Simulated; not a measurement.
# AlGa₃N₄: crystal structure

AlGa₃N₄, trigonal, space group P3m1 (No. 156); a = 3.165 Å and c = 10.282 Å. The picture shows the structure after relaxing cell and atoms with PBEsol.

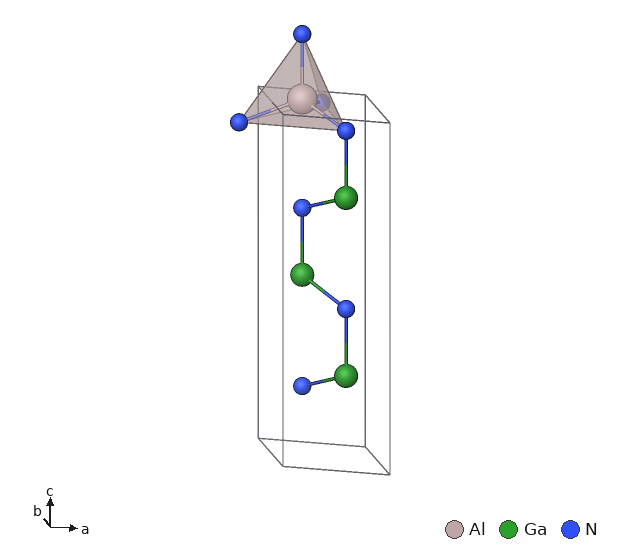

The Al atoms sit inside the shaded polyhedra. Thin lines mark the conventional cell. Atoms beyond the cell are drawn where they complete the neighbours of those inside.

Each Al has four N neighbours, 1.90–1.91 Å away, at the corners of a tetrahedron. Around each Ga lie four N, at the corners of a tetrahedron, 1.94–1.96 Å away. The AlN₄ tetrahedra share corners with one another. The GaN₄ tetrahedra share corners with one another. Taken together, the bonds run through the whole crystal in three dimensions.

The conventional cell holds 1 formula unit in 89.2 Å³, which makes a density of 5.44 g/cm³. The structure was constructed for the calculation and doesn't come from an experiment.

The run (cell relaxation, PBEsol, AlGa3N4, 8 atoms, k-mesh 9×9×4, cutoff 420 eV) took 8.9 s on 8 threads of Intel Xeon Platinum 8259CL at 2.50GHz (Skylake/Cascade Lake), shared host.
